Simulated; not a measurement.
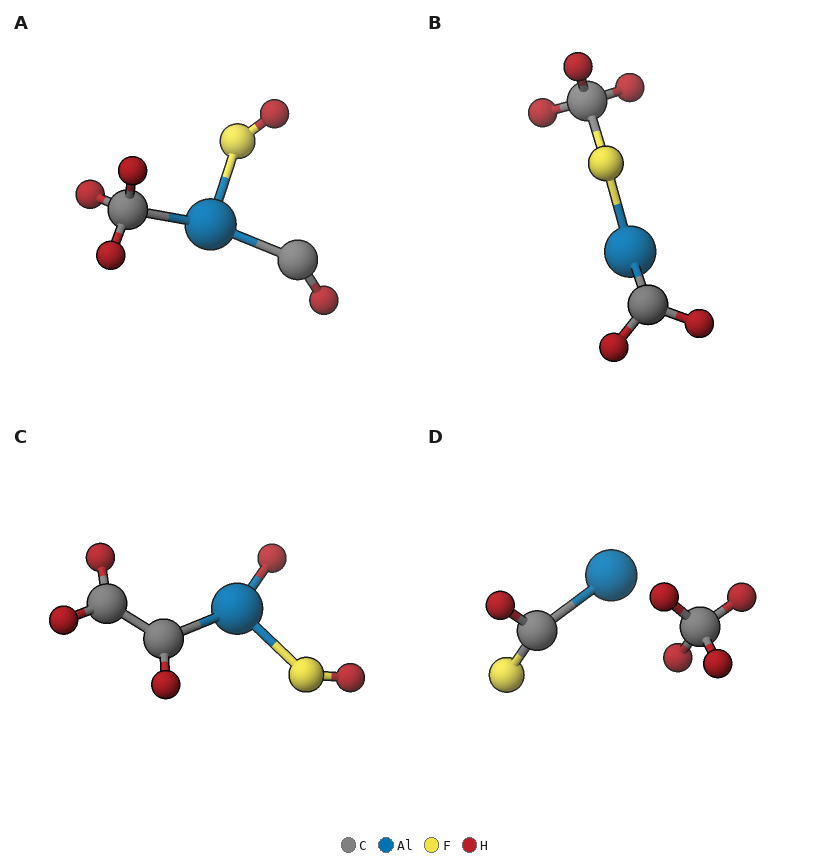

4 stationary structures of one formula. The species has charge +1 and is a spin singlet. Geometries: PBE-D4/def2-SVP. Electronic energies: PBE-D4/def2-SVP, without zero-point energy. No frequency run is at hand to confirm each as a minimum. Each is one conformer, not always the lowest.

**Which is lowest in energy, and by how much?**

C is lowest; B lies 2.051 eV above it, D lies 2.285 eV above it, A lies 3.514 eV above it.

Cost: 4 timed runs behind this (inputs of 9 atoms) took 17 to 71 s of wall time each, on 2 threads of Arm Neoverse V2. The hosts were shared, and the program was a development build.
